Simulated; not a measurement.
**Si₆₄Ni₁₅As₂ (interface cell): density, localisation and related maps**

Si₆₄Ni₁₅As₂ (interface cell), 81 atoms, a = 6.65 Å, b = 6.65 Å, c = 34.92 Å, α = 90.00°, β = 90.00°, γ = 120.00°.

Computed without spin polarisation.

The calculation used DFT PBEsol, scalar-relativistic, plane waves, PAW.

The density is the valence pseudo-density of a PAW calculation; it isn't the true density close to the nuclei.

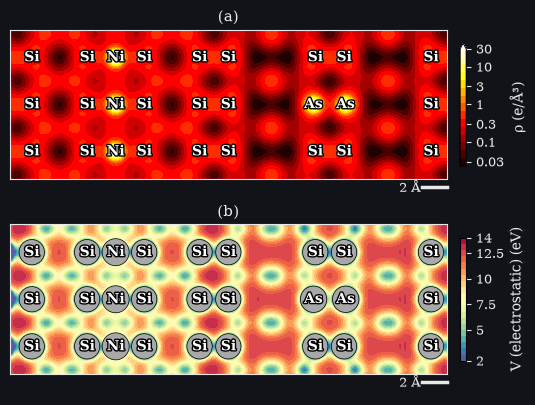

Figure 1. (a) valence pseudo-density; (b) electrostatic potential energy of an electron on the (110) plane of the calculation cell. Grey discs cover the atomic cores in the potential map.

Interpret the plot.

Answer.
- The plane passes through Si, As and Ni nuclei.
- Si–Si (2.35 Å): ρ is about 0.56 e/Å³ halfway.
- As–As (2.62 Å): ρ is about 0.41 e/Å³ halfway.
- Si–Ni (2.33 Å): the density is about 0.47 e/Å³ at the midpoint.
- Between the atoms the lowest density in this plane is 0.02 e/Å³.
- Outside the cores the potential energy rises away from the atoms and is highest about 2.1 Å from the nearest atoms; its zero is arbitrary.

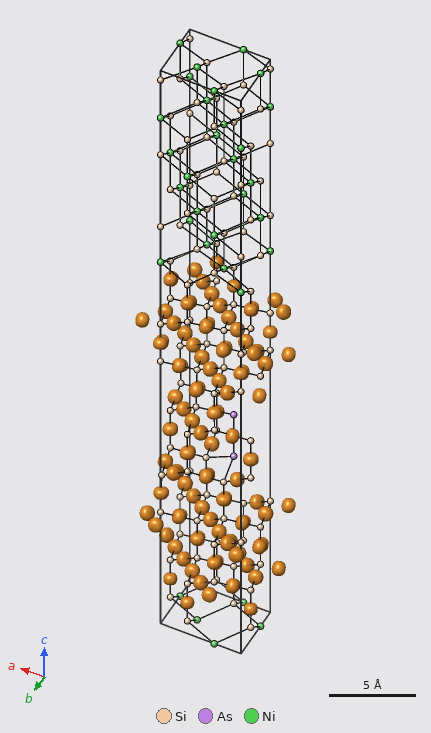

Figure 2. Isosurface of the ELF at 0.9 (orange), seen at an oblique angle. Core shells and regions of very low density are left out. Sticks mark near contacts.

Where are the electrons localised?

Answer. The ELF exceeds this value in 68 regions between bonded Si–Si atoms, counted in one cell of 81 atoms. Regions shared between cells count once. Along the contacts the grid gives the following. Si–Ni (2.24 Å): the ELF peaks at about 0.80 in the valence shell of Si, 0.8 Å from its nucleus, and is about 0.50 at the midpoint. Si–Si (2.34 Å): the ELF peaks at about 0.95 between the atoms.

Does the calculation make it a metal, or give it a gap?

Answer. It is metallic or semimetallic at this level of theory: no gap opens.

Timing: the PBEsol relaxation behind this (81 atoms in its input) needed 4.5 min of wall time on 8 threads of AMD EPYC 7R43 (Zen 3), with a peak memory of 15 GiB. Command: `dft run input.yaml --threads 8 --pin off --max-ram 40960MiB --backend cpu --events-out ev --progress --plain --runs-dir out`. The host was shared with other jobs. The program was a development build.
